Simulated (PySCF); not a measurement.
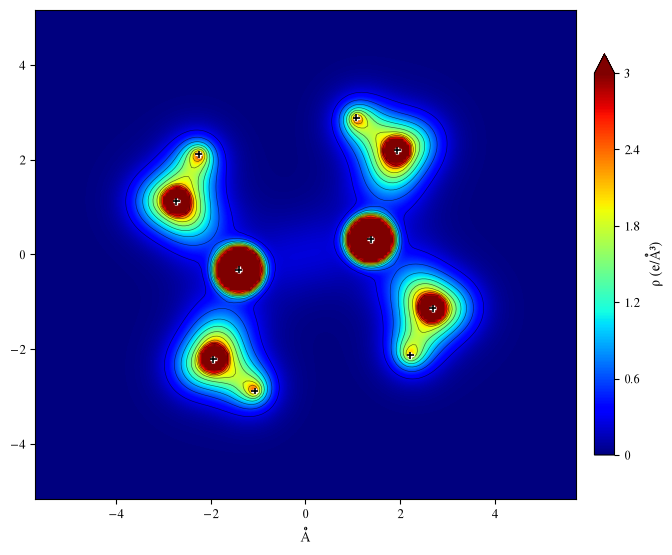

The electron density on a plane through atoms (crosses mark nuclei in the plane).

The calculation used B3LYP/def2-SVPD, SCF density, gas phase (PySCF).

Candidates:
A. Ge4H4O6
B. C8H22Al2O2

Question: Which system is this?

Answer: Candidate B: C8H22Al2O2 on the plane of atoms Al1, C2 and H14, which holds Al, C and H. C–Al (1.96 Å): the density is about 0.73 e/Å³ at the midpoint.

Run times: of two timed runs behind this (TDDFT B3LYP/def2-SVPD), the shorter needed 2.2 min of wall time and the longer 2.7 min, on 2 threads of AMD EPYC 9R45 or Intel Xeon 6975P-C. Shared hosts.
